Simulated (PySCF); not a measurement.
# Geometry relaxation of C₂H₅LiO

The run: geometry relaxation of C₂H₅LiO. Method and program: PBE0-D3(BJ)/def2-SVPD geometry optimisation, gas phase (PySCF 2.14.0).

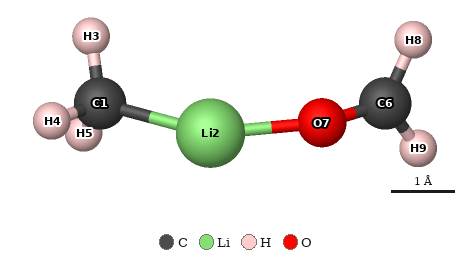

**Figure 1.** The input geometry (ball-and-stick view, seen at a tilt; atoms are numbered from 1 in the order of the input). Sticks mark near contacts.

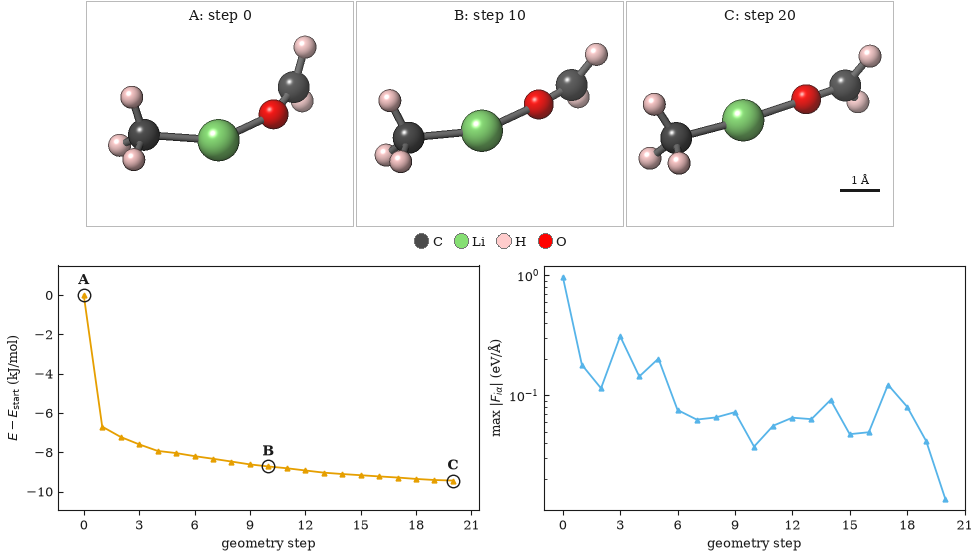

**Figure 2.** Frames of the relaxation (ball-and-stick view, seen at a tilt) above the curves, on which the letters mark them (steps are counted from 0).

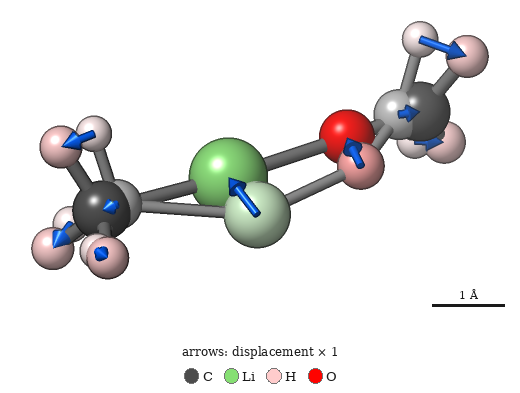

**Figure 3.** Start (faint) and end (solid) with the displacements as blue arrows, at true length (ball-and-stick view, seen at a tilt). The two geometries are laid on each other by the best rigid fit. The atom that moves furthest after the best rigid fit is Li2 (0.76 Å). Largest moves by element: Li 0.76 Å, H 0.71 Å, O 0.59 Å, C 0.32 Å. Among the contacts that change: Li2–O7 1.788 → 1.924 Å, C1–H3 1.086 → 1.109 Å, C6–H9 1.096 → 1.111 Å, C1–Li2 1.978 → 1.990 Å. Among the angles that change: C1–Li2–O7 146.5° → 176.5°, Li2–O7–C6 152.1° → 179.1°, Li2–C1–H4 107.9° → 114.0°. The energy falls by 9.44 kJ/mol in 20 geometry steps. The largest force component goes from 0.98 to 0.014 eV/Å. (Atoms are counted from 1 in the order of the input.)

The input that produced these results follows, with the program's output.

**Input**
```
{"job": {"xc": "PBE0", "basis": "def2-SVPD", "d3": "d3bj", "grid": 2, "kind": "geom", "shake": 0.01}, "charge": 0, "multiplicity": 1, "parts": [{"atoms": "0-4", "charge": 0, "multiplicity": 1}, {"atoms": "5-8", "charge": 0, "multiplicity": 1}]}
C     -0.120250    -0.006160     0.013658
Li     0.911730    -0.429613     1.647390
H      0.439104     0.576692    -0.712792
H     -0.940193     0.656540     0.296109
H     -0.555840    -0.845082    -0.524563
C      3.428211    -1.783975     2.226032
O      2.410372    -1.131871     2.324365
H      4.400977    -1.320488     1.954982
H      3.435318    -2.864689     2.410431
```

The first line tells a small driver script what to run in PySCF; the rest is the geometry in Å.

Run as:
```bash
OMP_NUM_THREADS=1 python <driver script> task.json out
```

**Output**
```
step   0  E = -161.60672045  max force = 0.019011
step   1  E = -161.60926891  max force = 0.003499
step   2  E = -161.60946915  max force = 0.002233
step   3  E = -161.60961249  max force = 0.006058
step   4  E = -161.60973948  max force = 0.002800
step   5  E = -161.60978146  max force = 0.003944
step   6  E = -161.60984087  max force = 0.001472
step   7  E = -161.60989165  max force = 0.001225
step   8  E = -161.60994579  max force = 0.001277
step   9  E = -161.61000114  max force = 0.001411
step  10  E = -161.61004098  max force = 0.000729
step  11  E = -161.61007564  max force = 0.001088
step  12  E = -161.61011847  max force = 0.001269
step  13  E = -161.61016081  max force = 0.001235
step  14  E = -161.61018768  max force = 0.001785
step  15  E = -161.61021054  max force = 0.000926
step  16  E = -161.61023396  max force = 0.000961
step  17  E = -161.61025551  max force = 0.002390
step  18  E = -161.61028265  max force = 0.001567
step  19  E = -161.61030339  max force = 0.000810
step  20  E = -161.61031424  max force = 0.000266
optimisation converged
```

**Trajectory as extended XYZ (Å, eV, eV/Å), 21 frames, from step=0 to step=20**
```
9
Properties=species:S:1:pos:R:3:forces:R:3 step=0 energy=-4397.54285
C    -0.1202   -0.0062    0.0137    0.3231  -0.0482   0.6119
Li    0.9117   -0.4296    1.6474   -0.4177   0.2363  -0.0682
H     0.4391    0.5767   -0.7128    0.4442   0.2727  -0.5358
H    -0.9402    0.6565    0.2961   -0.5748   0.2375   0.1430
H    -0.5558   -0.8451   -0.5246   -0.2892  -0.4226  -0.3087
C     3.4282   -1.7840    2.2260   -0.2912   0.6198   0.0966
O     2.4104   -1.1319    2.3244    0.9776  -0.5528  -0.0128
H     4.4010   -1.3205    1.9550   -0.0994   0.0966   0.0014
H     3.4353   -2.8647    2.4104   -0.0727  -0.4393   0.0726
9
Properties=species:S:1:pos:R:3:forces:R:3 step=1 energy=-4397.61220
C    -0.1755    0.0239   -0.0215    0.0274   0.0994   0.1152
Li    0.9113   -0.4378    1.5791   -0.1296   0.0796  -0.0487
H     0.3785    0.6112   -0.7776    0.0622  -0.0246  -0.0747
H    -1.0088    0.6894    0.2801   -0.1000  -0.0280  -0.0119
H    -0.6416   -0.8145   -0.5701   -0.0321  -0.0221  -0.0259
C     3.4962   -1.8107    2.2877    0.1799  -0.1069   0.0253
O     2.4692   -1.1836    2.2667    0.0248  -0.0214  -0.0055
H     4.4737   -1.3301    2.0703   -0.0179   0.0231   0.0165
H     3.5064   -2.8966    2.5211   -0.0146   0.0010   0.0097
9
Properties=species:S:1:pos:R:3:forces:R:3 step=2 energy=-4397.61765
C    -0.1860    0.0331   -0.0229   -0.0060   0.0795   0.0695
Li    0.9118   -0.4321    1.5729   -0.0905   0.0537  -0.0450
H     0.3717    0.6034   -0.7921    0.0039  -0.0182  -0.0097
H    -1.0228    0.6995    0.2731   -0.0197  -0.0186  -0.0372
H    -0.6593   -0.8084   -0.5629   -0.0051  -0.0224  -0.0033
C     3.5088   -1.8199    2.2894    0.0591   0.0647   0.1013
O     2.4797   -1.1932    2.2603    0.0684  -0.1148  -0.0385
H     4.4844   -1.3242    2.1008    0.0098  -0.0297  -0.0114
H     3.5211   -2.9070    2.5172   -0.0200   0.0059  -0.0256
9
Properties=species:S:1:pos:R:3:forces:R:3 step=3 energy=-4397.62155
C    -0.2141    0.0540   -0.0250   -0.0686  -0.0070  -0.0189
Li    0.9107   -0.4167    1.5567    0.0003  -0.0014  -0.0281
H     0.3471    0.5866   -0.8221   -0.0758   0.0177   0.0842
H    -1.0606    0.7199    0.2507    0.1035   0.0137  -0.0620
H    -0.6956   -0.8004   -0.5430    0.0466  -0.0168   0.0427
C     3.5442   -1.8253    2.3078   -0.3115  -0.0518  -0.0224
O     2.5069   -1.2090    2.2486    0.2923  -0.0315  -0.0412
H     4.5322   -1.3360    2.1805   -0.0398   0.0902   0.0192
H     3.5387   -2.9218    2.4816    0.0530  -0.0132   0.0266
9
Properties=species:S:1:pos:R:3:forces:R:3 step=4 energy=-4397.62501
C    -0.2214    0.0595   -0.0244   -0.0526  -0.0325  -0.0070
Li    0.9148   -0.4130    1.5456    0.0288  -0.0200  -0.0083
H     0.3364    0.5783   -0.8306   -0.0302   0.0264   0.0340
H    -1.0591    0.7371    0.2417    0.0481   0.0226  -0.0300
H    -0.7094   -0.8004   -0.5271    0.0360  -0.0077   0.0359
C     3.5493   -1.8366    2.3113   -0.1113   0.1440  -0.0469
O     2.5146   -1.2208    2.2372    0.0297  -0.0901  -0.0277
H     4.5250   -1.3181    2.2067    0.0475  -0.0453   0.0307
H     3.5593   -2.9346    2.4753    0.0039   0.0025   0.0192
9
Properties=species:S:1:pos:R:3:forces:R:3 step=5 energy=-4397.62615
C    -0.2288    0.0619   -0.0241   -0.0224  -0.0119   0.0125
Li    0.9194   -0.4144    1.5313    0.0443  -0.0249   0.0091
H     0.3215    0.5800   -0.8339    0.0159   0.0120  -0.0165
H    -1.0589    0.7468    0.2403   -0.0158   0.0130   0.0023
H    -0.7179   -0.8022   -0.5169    0.0104  -0.0021   0.0138
C     3.5547   -1.8386    2.3030    0.0133   0.0430   0.2028
O     2.5204   -1.2271    2.2177   -0.0650   0.0070  -0.1112
H     4.5346   -1.3201    2.2407    0.0164  -0.0198  -0.0540
H     3.5646   -2.9351    2.4777    0.0028  -0.0164  -0.0588
9
Properties=species:S:1:pos:R:3:forces:R:3 step=6 energy=-4397.62777
C    -0.2330    0.0644   -0.0242   -0.0123   0.0159   0.0063
Li    0.9235   -0.4139    1.5232    0.0484  -0.0260   0.0163
H     0.3148    0.5775   -0.8394    0.0110  -0.0019  -0.0100
H    -1.0608    0.7532    0.2383   -0.0130  -0.0010   0.0054
H    -0.7237   -0.8032   -0.5084    0.0003  -0.0031   0.0033
C     3.5579   -1.8385    2.3105    0.0297  -0.0043   0.0757
O     2.5233   -1.2300    2.2109   -0.0602   0.0247  -0.0695
H     4.5388   -1.3203    2.2573   -0.0009  -0.0032  -0.0118
H     3.5688   -2.9380    2.4675   -0.0030  -0.0011  -0.0156
9
Properties=species:S:1:pos:R:3:forces:R:3 step=7 energy=-4397.62915
C    -0.2439    0.0721   -0.0253   -0.0001   0.0328  -0.0039
Li    0.9362   -0.4147    1.5010    0.0507  -0.0270   0.0211
H     0.2960    0.5727   -0.8540    0.0044  -0.0130  -0.0023
H    -1.0660    0.7677    0.2373   -0.0073  -0.0125   0.0117
H    -0.7417   -0.8014   -0.4910   -0.0104  -0.0013  -0.0075
C     3.5674   -1.8422    2.3202    0.0465  -0.0335  -0.0134
O     2.5332   -1.2396    2.1880   -0.0630   0.0404  -0.0360
H     4.5472   -1.3188    2.3043   -0.0120   0.0061   0.0162
H     3.5810   -2.9447    2.4555   -0.0088   0.0079   0.0140
9
Properties=species:S:1:pos:R:3:forces:R:3 step=8 energy=-4397.63062
C    -0.2588    0.0835   -0.0281    0.0138   0.0320  -0.0091
Li    0.9605   -0.4203    1.4618    0.0387  -0.0209   0.0157
H     0.2650    0.5683   -0.8767   -0.0021  -0.0177   0.0026
H    -1.0707    0.7873    0.2432   -0.0026  -0.0165   0.0185
H    -0.7705   -0.7954   -0.4681   -0.0200   0.0023  -0.0175
C     3.5807   -1.8482    2.3319    0.0533  -0.0505  -0.0656
O     2.5493   -1.2549    2.1468   -0.0463   0.0464  -0.0046
H     4.5549   -1.3160    2.3778   -0.0214   0.0136   0.0293
H     3.5992   -2.9531    2.4473   -0.0134   0.0115   0.0306
9
Properties=species:S:1:pos:R:3:forces:R:3 step=9 energy=-4397.63213
C    -0.2752    0.0968   -0.0329    0.0222   0.0074  -0.0063
Li    0.9977   -0.4346    1.4036    0.0081  -0.0054  -0.0040
H     0.2216    0.5669   -0.9055   -0.0080  -0.0126   0.0040
H    -1.0711    0.8088    0.2620    0.0029  -0.0107   0.0213
H    -0.8092   -0.7834   -0.4437   -0.0231   0.0091  -0.0219
C     3.5960   -1.8560    2.3448    0.0383  -0.0440  -0.0726
O     2.5725   -1.2757    2.0867   -0.0065   0.0338   0.0248
H     4.5554   -1.3101    2.4703   -0.0211   0.0138   0.0253
H     3.6218   -2.9615    2.4506   -0.0129   0.0086   0.0294
9
Properties=species:S:1:pos:R:3:forces:R:3 step=10 energy=-4397.63321
C    -0.2856    0.1048   -0.0377    0.0159  -0.0240  -0.0014
Li    1.0301   -0.4522    1.3515   -0.0212   0.0081  -0.0253
H     0.1850    0.5712   -0.9264   -0.0098  -0.0010   0.0030
H    -1.0649    0.8213    0.2881    0.0081   0.0009   0.0177
H    -0.8424   -0.7696   -0.4318   -0.0150   0.0155  -0.0168
C     3.6071   -1.8617    2.3534    0.0026  -0.0181  -0.0375
O     2.5930   -1.2935    2.0367    0.0316   0.0100   0.0375
H     4.5496   -1.3030    2.5352   -0.0076   0.0062   0.0091
H     3.6376   -2.9660    2.4668   -0.0046   0.0023   0.0137
9
Properties=species:S:1:pos:R:3:forces:R:3 step=11 energy=-4397.63415
C    -0.2911    0.1075   -0.0428    0.0025  -0.0430   0.0041
Li    1.0524   -0.4697    1.3118   -0.0372   0.0127  -0.0401
H     0.1582    0.5819   -0.9377   -0.0069   0.0102   0.0001
H    -1.0549    0.8249    0.3162    0.0090   0.0122   0.0115
H    -0.8685   -0.7549   -0.4344   -0.0035   0.0159  -0.0080
C     3.6146   -1.8659    2.3594   -0.0333   0.0106   0.0041
O     2.6077   -1.3071    2.0043    0.0560  -0.0113   0.0380
H     4.5459   -1.2979    2.5665    0.0082  -0.0032  -0.0062
H     3.6452   -2.9678    2.4925    0.0053  -0.0039  -0.0035
9
Properties=species:S:1:pos:R:3:forces:R:3 step=12 energy=-4397.63532
C    -0.2978    0.1091   -0.0508   -0.0162  -0.0460   0.0090
Li    1.0772   -0.4950    1.2595   -0.0409   0.0080  -0.0516
H     0.1242    0.6030   -0.9480   -0.0002   0.0186  -0.0017
H    -1.0379    0.8259    0.3568    0.0075   0.0192   0.0025
H    -0.9038   -0.7319   -0.4460    0.0098   0.0115   0.0038
C     3.6239   -1.8717    2.3683   -0.0623   0.0367   0.0398
O     2.6265   -1.3257    1.9692    0.0653  -0.0259   0.0351
H     4.5448   -1.2934    2.5920    0.0226  -0.0123  -0.0185
H     3.6521   -2.9690    2.5347    0.0144  -0.0099  -0.0184
9
Properties=species:S:1:pos:R:3:forces:R:3 step=13 energy=-4397.63647
C    -0.3064    0.1109   -0.0608   -0.0285  -0.0251   0.0149
Li    1.1046   -0.5274    1.1922   -0.0274  -0.0062  -0.0560
H     0.0834    0.6333   -0.9564    0.0080   0.0185  -0.0020
H    -1.0141    0.8251    0.4062    0.0016   0.0176  -0.0065
H    -0.9468   -0.7013   -0.4611    0.0172   0.0016   0.0123
C     3.6343   -1.8791    2.3813   -0.0635   0.0431   0.0457
O     2.6499   -1.3505    1.9306    0.0496  -0.0227   0.0341
H     4.5461   -1.2903    2.6149    0.0262  -0.0150  -0.0205
H     3.6584   -2.9695    2.5888    0.0167  -0.0119  -0.0219
9
Properties=species:S:1:pos:R:3:forces:R:3 step=14 energy=-4397.63720
C    -0.3155    0.1138   -0.0697   -0.0536   0.0330   0.0191
Li    1.1271   -0.5568    1.1289   -0.0068  -0.0212  -0.0538
H     0.0472    0.6633   -0.9617    0.0066   0.0012   0.0185
H    -0.9945    0.8247    0.4475    0.0232  -0.0240  -0.0363
H    -0.9838   -0.6737   -0.4740    0.0243   0.0055   0.0240
C     3.6434   -1.8861    2.3954   -0.0918   0.0454  -0.0103
O     2.6714   -1.3737    1.8997    0.0835  -0.0432   0.0714
H     4.5502   -1.2901    2.6316    0.0114  -0.0097  -0.0132
H     3.6639   -2.9701    2.6382    0.0031   0.0130  -0.0194
9
Properties=species:S:1:pos:R:3:forces:R:3 step=15 energy=-4397.63782
C    -0.3194    0.1153   -0.0727   -0.0279   0.0476   0.0241
Li    1.1331   -0.5698    1.1031    0.0147  -0.0310  -0.0403
H     0.0358    0.6759   -0.9605    0.0109  -0.0083   0.0036
H    -0.9871    0.8245    0.4596    0.0002  -0.0157  -0.0183
H    -0.9963   -0.6631   -0.4780    0.0113  -0.0053   0.0108
C     3.6461   -1.8883    2.4017   -0.0167   0.0090  -0.0140
O     2.6785   -1.3829    1.8927    0.0024   0.0033   0.0420
H     4.5533   -1.2910    2.6332    0.0051  -0.0040  -0.0026
H     3.6655   -2.9693    2.6566    0.0000   0.0045  -0.0052
9
Properties=species:S:1:pos:R:3:forces:R:3 step=16 energy=-4397.63846
C    -0.3235    0.1187   -0.0747   -0.0002   0.0486   0.0263
Li    1.1381   -0.5830    1.0777    0.0322  -0.0353  -0.0228
H     0.0280    0.6862   -0.9596    0.0053  -0.0130  -0.0032
H    -0.9848    0.8253    0.4676   -0.0123  -0.0029  -0.0050
H    -1.0051   -0.6544   -0.4806   -0.0020  -0.0155  -0.0053
C     3.6484   -1.8895    2.4085    0.0381  -0.0423  -0.0295
O     2.6836   -1.3897    1.8908   -0.0461   0.0494   0.0222
H     4.5586   -1.2940    2.6343   -0.0127   0.0128   0.0043
H     3.6663   -2.9684    2.6718   -0.0024  -0.0018   0.0130
9
Properties=species:S:1:pos:R:3:forces:R:3 step=17 energy=-4397.63905
C    -0.3272    0.1240   -0.0754    0.0274   0.0425   0.0262
Li    1.1452   -0.6011    1.0464    0.0458  -0.0350  -0.0015
H     0.0214    0.6974   -0.9576   -0.0001  -0.0145  -0.0130
H    -0.9824    0.8282    0.4757   -0.0227   0.0035   0.0075
H    -1.0121   -0.6451   -0.4822   -0.0172  -0.0177  -0.0183
C     3.6492   -1.8930    2.4158    0.1157  -0.0146  -0.0398
O     2.6871   -1.3989    1.8895   -0.1229   0.0420  -0.0056
H     4.5580   -1.2915    2.6321   -0.0068  -0.0103   0.0265
H     3.6703   -2.9689    2.6916   -0.0191   0.0040   0.0180
9
Properties=species:S:1:pos:R:3:forces:R:3 step=18 energy=-4397.63979
C    -0.3302    0.1298   -0.0760    0.0366   0.0056   0.0172
Li    1.1565   -0.6236    1.0087    0.0413  -0.0226   0.0119
H     0.0141    0.7089   -0.9561   -0.0082  -0.0001  -0.0097
H    -0.9808    0.8277    0.4873   -0.0171   0.0142   0.0070
H    -1.0188   -0.6346   -0.4862   -0.0185  -0.0140  -0.0171
C     3.6507   -1.8924    2.4226    0.0733  -0.0742  -0.0332
O     2.6904   -1.4044    1.8875   -0.0806   0.0735  -0.0130
H     4.5636   -1.2956    2.6351   -0.0250   0.0206   0.0104
H     3.6641   -2.9644    2.7129   -0.0018  -0.0030   0.0265
9
Properties=species:S:1:pos:R:3:forces:R:3 step=19 energy=-4397.64035
C    -0.3292    0.1318   -0.0755    0.0246  -0.0101   0.0060
Li    1.1653   -0.6366    0.9892    0.0257  -0.0109   0.0086
H     0.0101    0.7147   -0.9552   -0.0070   0.0063  -0.0041
H    -0.9763    0.8268    0.4956   -0.0086   0.0090   0.0016
H    -1.0213   -0.6292   -0.4878   -0.0109  -0.0042  -0.0055
C     3.6496   -1.8934    2.4241    0.0274  -0.0282  -0.0159
O     2.6909   -1.4081    1.8827   -0.0416   0.0317  -0.0065
H     4.5597   -1.2927    2.6364   -0.0096   0.0072   0.0048
H     3.6608   -2.9622    2.7263    0.0001  -0.0008   0.0110
9
Properties=species:S:1:pos:R:3:forces:R:3 step=20 energy=-4397.64065
C    -0.3270    0.1326   -0.0756    0.0061  -0.0137  -0.0046
Li    1.1763   -0.6502    0.9670    0.0082   0.0001   0.0013
H     0.0040    0.7226   -0.9540   -0.0032   0.0071   0.0019
H    -0.9679    0.8241    0.5073    0.0000   0.0025  -0.0020
H    -1.0258   -0.6223   -0.4894   -0.0006   0.0022   0.0048
C     3.6476   -1.8941    2.4255   -0.0120   0.0088   0.0046
O     2.6920   -1.4126    1.8744   -0.0045  -0.0036   0.0002
H     4.5547   -1.2898    2.6393    0.0038  -0.0023  -0.0026
H     3.6555   -2.9590    2.7413    0.0022  -0.0012  -0.0037
```

**Summary**

| quantity | value |
| --- | --- |
| outcome | converged |
| total energy | −161.610314 hartree |
| dipole moment | 9.69 D |
| point group | C1 |
| hardware | 1 CPU thread, shared host |
| wall time | 64 s |
| peak memory | 0.53 GiB |

Hardware: one thread of Intel Xeon 6975P-C. The machine was shared with other jobs.
